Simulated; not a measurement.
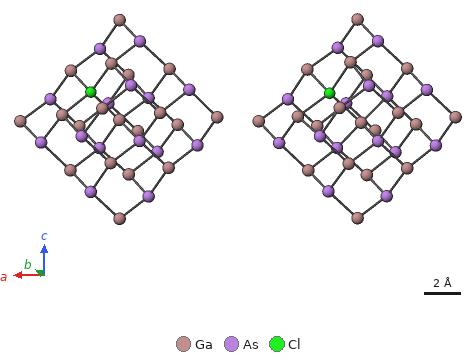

Two geometries of a defect cell of composition Ga₃₂As₃₁Cl, drawn at one scale. One is the start of a relaxation, the other its converged end. A ball-and-stick model of the atoms within 5.8 Å of the atom that moves most (axes of the cell of the calculation (origin shifted)), seen from a free direction.

Method: DFT, PBEsol, PAW, plane waves. Settings: plane-wave cutoff 420 eV; k-point mesh 1 × 1 × 1; mesh shifted by (0.25, 0.25, 0.25); no spin polarisation; atoms relaxed in a fixed cell; force threshold 0.03 eV/Å; at most 80 steps.

Question: Which of the two is the end point?

Answer: The right one is the relaxed one. The largest move is that of a Ga atom, 0.29 Å roughly along [−1 −1 −1]. By element the largest moves are Ga 0.29 Å, As 0.09 Å, Cl 0.09 Å. The cell doesn't change. Near-neighbour distances that change, for instance: Cl–Ga 2.421 → 2.631 Å, Cl–Ga 2.445 → 2.646 Å, Cl–Ga 2.468 → 2.657 Å, As–Ga 2.374 → 2.456 Å. Bond angles that change, for instance: Ga–As–Ga 110.7° → 101.6°, As–Ga–Cl 111.0° → 102.5°, Ga–As–Ga 109.2° → 101.6°. After 3 geometry steps the energy has fallen by 0.896 eV per cell of the calculation. Largest force component: 1.1 eV/Å at the start, 0.029 eV/Å at the end. Cost: 17 s on 1 × NVIDIA H100 80GB HBM3 with 4 threads of AMD EPYC 7R13 Processor, peak memory 1.6 GiB.
